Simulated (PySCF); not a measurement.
# Geometry relaxation of C₂H₁₀Si₄

- system: C₂H₁₀Si₄
- method: PBE0-D3(BJ)/def2-SVP geometry optimisation, gas phase (PySCF 2.14.0)

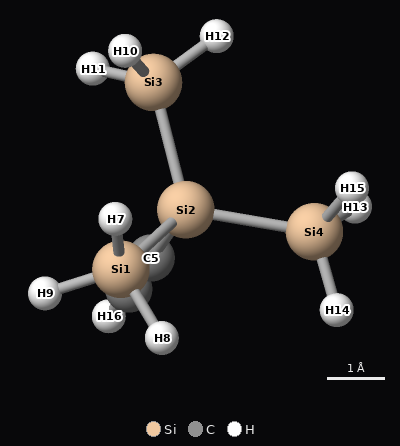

**Figure 1.** The input geometry (ball-and-stick view, seen at a tilt; atoms are numbered from 1 in the order of the input). Bond lengths as drawn: C–C 1.19 Å, C–H 1.04 Å, C–Si 1.87 Å, H–Si 1.44 to 1.50 Å and Si–Si 2.31 to 2.33 Å.

**The input**
```
{"job": {"xc": "PBE0", "basis": "def2-SVP", "d3": "d3bj", "grid": 2, "kind": "geom", "shake": 0.01}, "charge": 0, "multiplicity": 1}
Si     1.081787     1.903593     0.802715
Si    -0.016735     0.000068     0.014229
Si    -0.205366    -1.687301     1.614942
Si    -1.981989     0.443116    -1.108581
C      1.117865    -0.684087    -1.305985
C      1.849491    -1.111998    -2.145962
H      0.659727     2.212048     2.177838
H      0.737257     3.121305     0.004150
H      2.519031     1.835464     0.828444
H     -0.165367    -1.114971     2.984021
H      0.880040    -2.679176     1.578882
H     -1.441526    -2.419865     1.510859
H     -2.572140    -0.710575    -1.831487
H     -1.914314     1.527163    -2.075973
H     -3.053906     0.840441    -0.148500
H      2.494694    -1.486542    -2.877447
```

The first line tells a small driver script what to run in PySCF; the rest is the geometry in Å.

Machine: 1 CPU thread, shared host.

Launched with:
```bash
OMP_NUM_THREADS=1 python <driver script> task.json out
```

**Output**
```
step   0  E = -1239.11351101  max force = 0.043790
step   1  E = -1239.12416207  max force = 0.002625
step   2  E = -1239.12458493  max force = 0.001096
step   3  E = -1239.12476049  max force = 0.000734
step   4  E = -1239.12489329  max force = 0.001326
step   5  E = -1239.12526051  max force = 0.002475
step   6  E = -1239.12566349  max force = 0.002959
step   7  E = -1239.12601097  max force = 0.001878
step   8  E = -1239.12626256  max force = 0.001436
step   9  E = -1239.12636373  max force = 0.001539
step  10  E = -1239.12646876  max force = 0.001502
step  11  E = -1239.12652157  max force = 0.000843
step  12  E = -1239.12654199  max force = 0.000386
step  13  E = -1239.12655644  max force = 0.000506
step  14  E = -1239.12657653  max force = 0.000968
step  15  E = -1239.12659574  max force = 0.001034
step  16  E = -1239.12660739  max force = 0.000613
step  17  E = -1239.12661176  max force = 0.000236
optimisation converged
```

**Trajectory as extended XYZ (Å, eV, eV/Å), 7 of the 18 frames kept, from step=0 to step=17**
```
16
Properties=species:S:1:pos:R:3:forces:R:3 step=0 energy=-33717.99607
Si    1.0818    1.9036    0.8027   -0.9047   0.6174  -0.0900
Si   -0.0167    0.0001    0.0142    0.9820  -0.4719  -0.7339
Si   -0.2054   -1.6873    1.6149    0.4707   0.3919   0.4933
Si   -1.9820    0.4431   -1.1086   -0.9722  -0.1575   0.3612
C     1.1179   -0.6841   -1.3060   -1.9686   1.1618   2.2518
C     1.8495   -1.1120   -2.1460    0.8651  -0.5049  -0.9939
H     0.6597    2.2121    2.1778   -0.2421  -0.0063   0.4853
H     0.7373    3.1213    0.0042   -0.0979  -0.0928  -0.1589
H     2.5190    1.8355    0.8284    1.0995  -0.3669  -0.0918
H    -0.1654   -1.1150    2.9840   -0.0414   0.2376   0.1891
H     0.8800   -2.6792    1.5789    0.4419  -0.1791  -0.2474
H    -1.4415   -2.4199    1.5109   -1.0113  -0.4760  -0.2218
H    -2.5721   -0.7106   -1.8315    0.2059  -0.3693  -0.0524
H    -1.9143    1.5272   -2.0760    0.3450   0.6236  -0.4865
H    -3.0539    0.8404   -0.1485    0.0214   0.0691   0.2286
H     2.4947   -1.4865   -2.8775    0.8066  -0.4766  -0.9328
16
Properties=species:S:1:pos:R:3:forces:R:3 step=3 energy=-33718.30219
Si    1.0384    1.9183    0.8132    0.0173   0.0079   0.0066
Si    0.0561   -0.0346   -0.0490    0.0059   0.0012  -0.0305
Si   -0.1840   -1.6771    1.6205   -0.0150  -0.0147   0.0006
Si   -2.0247    0.4560   -1.0179   -0.0219   0.0190   0.0377
C     1.1410   -0.6854   -1.3784    0.0210  -0.0150  -0.0139
C     1.8689   -1.1176   -2.2544   -0.0282   0.0145   0.0074
H     0.5000    2.1848    2.1831   -0.0167   0.0056  -0.0047
H     0.7197    3.0886   -0.0620    0.0127  -0.0093  -0.0083
H     2.5228    1.7568    0.8942   -0.0227  -0.0120   0.0119
H    -0.2278   -1.0267    2.9668   -0.0158   0.0060  -0.0017
H     0.9663   -2.6288    1.5738    0.0108   0.0103   0.0054
H    -1.4576   -2.4381    1.4221    0.0216   0.0018  -0.0087
H    -2.5709   -0.7545   -1.7033    0.0085  -0.0084   0.0058
H    -1.8868    1.5672   -2.0084    0.0089  -0.0064  -0.0011
H    -2.9832    0.8795    0.0511    0.0068   0.0032  -0.0011
H     2.5095   -1.4986   -3.0296    0.0067  -0.0037  -0.0053
16
Properties=species:S:1:pos:R:3:forces:R:3 step=6 energy=-33718.32676
Si    1.0565    1.8883    0.8277   -0.0250   0.1143   0.0102
Si    0.1046   -0.0435   -0.0893    0.1522  -0.1369  -0.0815
Si   -0.1547   -1.6643    1.5905   -0.0571  -0.0370   0.0285
Si   -2.0107    0.4535   -0.9617   -0.1155   0.0910   0.0685
C     1.1693   -0.6973   -1.4352   -0.0775   0.0314  -0.0341
C     1.8313   -1.1122   -2.3699    0.0141  -0.0113   0.0287
H     0.1845    2.3038    1.9714    0.0212   0.0272  -0.0043
H     1.0895    2.9883   -0.1851   -0.0164  -0.0099   0.0015
H     2.4457    1.6644    1.3309   -0.0155  -0.0726  -0.0009
H    -0.5754   -0.9677    2.8468   -0.0168  -0.0174  -0.0013
H     1.1122   -2.4117    1.8496    0.0354   0.0425  -0.0182
H    -1.2196   -2.6433    1.2063    0.0129   0.0123  -0.0001
H    -2.6805   -0.7567   -1.5262    0.0480  -0.0485   0.0291
H    -1.9531    1.5021   -2.0250    0.0537   0.0179   0.0199
H    -2.8286    0.9677    0.1844   -0.0283  -0.0008  -0.0509
H     2.4165   -1.4816   -3.1931    0.0146  -0.0020   0.0048
16
Properties=species:S:1:pos:R:3:forces:R:3 step=8 energy=-33718.34306
Si    1.0582    1.8843    0.8270    0.0047  -0.0107  -0.0156
Si    0.1074   -0.0464   -0.1042   -0.0210  -0.0032   0.0739
Si   -0.1400   -1.6702    1.5728    0.0189   0.0060  -0.0047
Si   -2.0299    0.4735   -0.9176    0.0128  -0.0043  -0.0208
C     1.1519   -0.6960   -1.4626   -0.0650   0.0285  -0.0573
C     1.8077   -1.1118   -2.4010    0.0484  -0.0236   0.0299
H     0.0952    2.4238    1.8373    0.0103   0.0047   0.0040
H     1.2925    2.9185   -0.2260   -0.0023   0.0015  -0.0017
H     2.3506    1.5689    1.5072    0.0117  -0.0005   0.0013
H    -0.7747   -1.0214    2.7626   -0.0053  -0.0080   0.0000
H     1.1872   -2.2303    1.9702    0.0016   0.0086   0.0058
H    -1.0240   -2.7795    1.1015    0.0047  -0.0104  -0.0063
H    -2.7028   -0.7611   -1.4248   -0.0039   0.0043  -0.0047
H    -1.9575    1.4860   -2.0144    0.0008   0.0039   0.0011
H    -2.8311    1.0352    0.2144   -0.0100  -0.0007  -0.0041
H     2.3970   -1.4837   -3.2205   -0.0064   0.0040  -0.0007
16
Properties=species:S:1:pos:R:3:forces:R:3 step=11 energy=-33718.35011
Si    1.0716    1.8838    0.8175    0.0154  -0.0142  -0.0006
Si    0.0568   -0.0338   -0.0747   -0.0434   0.0247   0.0019
Si   -0.1250   -1.6897    1.5763    0.0050   0.0036   0.0002
Si   -2.0664    0.4944   -0.9241    0.0169  -0.0067  -0.0046
C     1.0921   -0.6755   -1.4463    0.0180  -0.0143   0.0099
C     1.7876   -1.1059   -2.3490    0.0012   0.0017   0.0007
H     0.1633    2.4846    1.8430   -0.0032  -0.0058   0.0039
H     1.3204    2.8870   -0.2617   -0.0020   0.0015  -0.0003
H     2.3679    1.5241    1.4699    0.0011   0.0102  -0.0064
H    -0.8456   -1.1233    2.7588   -0.0046   0.0011  -0.0022
H     1.2363   -2.1357    2.0024   -0.0033  -0.0020   0.0060
H    -0.8933   -2.8624    1.0577    0.0066  -0.0028  -0.0030
H    -2.7206   -0.7383   -1.4598   -0.0036   0.0066  -0.0073
H    -1.9459    1.5089   -2.0151   -0.0056  -0.0022  -0.0017
H    -2.9151    1.0574    0.1716    0.0066  -0.0025   0.0092
H     2.4037   -1.4858   -3.1445   -0.0051   0.0011  -0.0057
16
Properties=species:S:1:pos:R:3:forces:R:3 step=14 energy=-33718.35160
Si    1.0772    1.8812    0.8127   -0.0132   0.0153   0.0002
Si    0.0486   -0.0327   -0.0697    0.0498  -0.0247  -0.0238
Si   -0.1289   -1.6910    1.5793   -0.0154   0.0007   0.0046
Si   -2.0662    0.4994   -0.9289   -0.0187   0.0130   0.0078
C     1.0934   -0.6804   -1.4336   -0.0004  -0.0038   0.0152
C     1.7893   -1.1117   -2.3356   -0.0171   0.0065  -0.0146
H     0.1897    2.4676    1.8649    0.0054   0.0009   0.0010
H     1.2901    2.8929   -0.2667   -0.0061   0.0025   0.0026
H     2.3940    1.5323    1.4273    0.0017  -0.0095  -0.0011
H    -0.9148   -1.1519    2.7327   -0.0021  -0.0030  -0.0014
H     1.2296   -2.0883    2.0588    0.0030   0.0067   0.0002
H    -0.8302   -2.8924    1.0322   -0.0001   0.0007   0.0001
H    -2.7247   -0.7205   -1.4871    0.0050  -0.0064   0.0047
H    -1.9462    1.5294   -2.0052    0.0045   0.0047   0.0041
H    -2.9108    1.0462    0.1786   -0.0052  -0.0006  -0.0071
H     2.3977   -1.4904   -3.1376    0.0089  -0.0029   0.0076
16
Properties=species:S:1:pos:R:3:forces:R:3 step=17 energy=-33718.35256
Si    1.0777    1.8803    0.8092   -0.0004  -0.0028   0.0000
Si    0.0554   -0.0370   -0.0741    0.0088  -0.0008   0.0092
Si   -0.1414   -1.6863    1.5817    0.0005   0.0011  -0.0010
Si   -2.0599    0.5035   -0.9307    0.0025  -0.0029  -0.0012
C     1.1038   -0.6904   -1.4310   -0.0121   0.0061  -0.0121
C     1.7962   -1.1221   -2.3353    0.0033  -0.0023   0.0031
H     0.2270    2.4231    1.9137   -0.0009  -0.0015   0.0005
H     1.2210    2.9232   -0.2519    0.0005   0.0006   0.0006
H     2.4268    1.5409    1.3558    0.0006   0.0018   0.0003
H    -0.9871   -1.1614    2.6986   -0.0004   0.0021  -0.0009
H     1.2080   -2.0407    2.1177   -0.0011  -0.0012   0.0016
H    -0.7870   -2.9103    1.0167    0.0002  -0.0008   0.0005
H    -2.7094   -0.7100   -1.5133   -0.0005   0.0001   0.0001
H    -1.9398    1.5560   -1.9850   -0.0002  -0.0003  -0.0007
H    -2.9116    1.0249    0.1834   -0.0014   0.0007  -0.0010
H     2.4080   -1.5039   -3.1334    0.0009   0.0000   0.0008
```

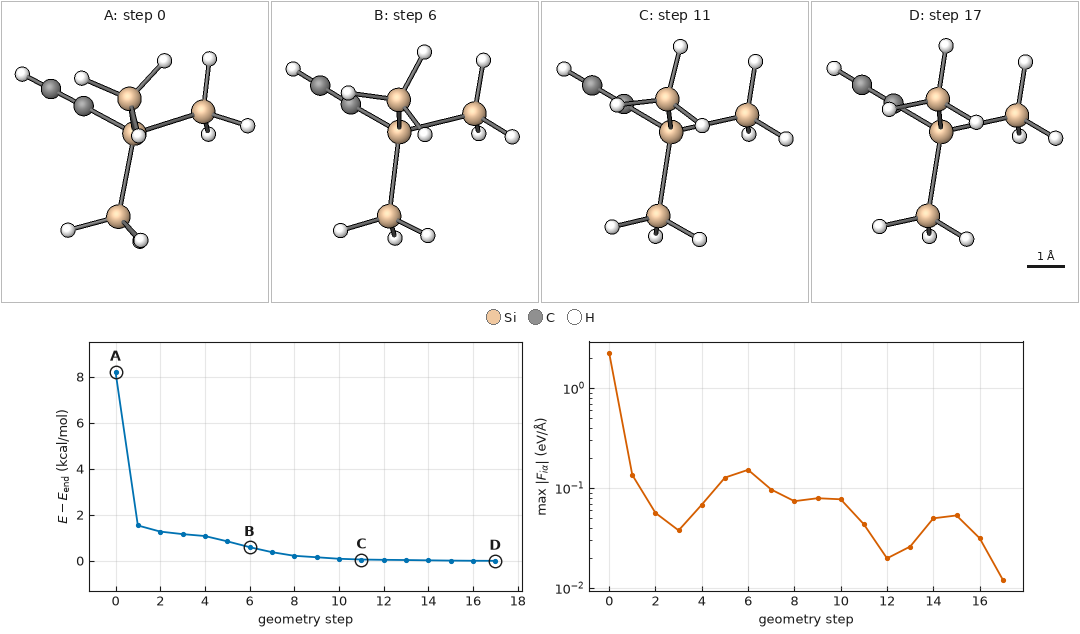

**Figure 2.** Frames of the relaxation (ball-and-stick view, seen at a tilt) above the curves, on which the letters mark them (steps are counted from 0).

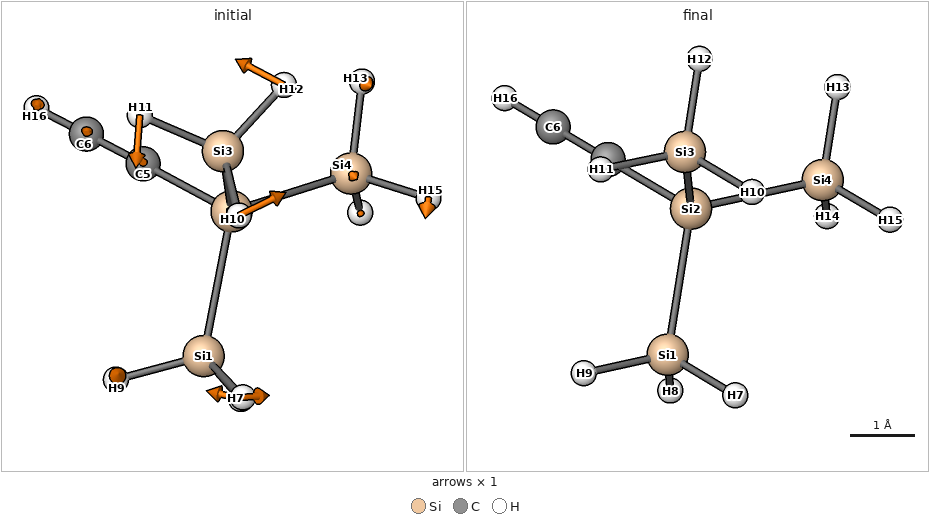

**Figure 3.** Before (left) and after (right) the relaxation, at one scale (ball-and-stick view, seen at a tilt). The orange arrows give the displacements, at true length. The energy falls by 8.22 kcal/mol in 17 geometry steps. The largest force component goes from 2.3 to 0.012 eV/Å. H12 moves most after the best rigid fit: 0.93 Å. By element the largest moves are H 0.93 Å, Si 0.20 Å, C 0.19 Å. Distances before and after: Si1–H9 1.439 → 1.495 Å, Si4–H14 1.454 → 1.495 Å, Si2–Si4 2.306 → 2.345 Å, Si2–C5 1.870 → 1.835 Å. Among the angles that change: Si2–Si1–H9 115.9° → 110.2°, H13–Si4–H15 103.6° → 109.0°, Si4–Si2–C5 104.1° → 109.1°. (Atoms are counted from 1 in the order of the input.)

**Results in brief**

- outcome: converged
- total energy: −1239.126612 hartree
- dipole moment: 0.47 D
- point group: C3v
- wall time: 2.4 min
- peak memory: 0.86 GiB

Hardware used: one thread of AMD EPYC 9R45. The machine was shared with other jobs.
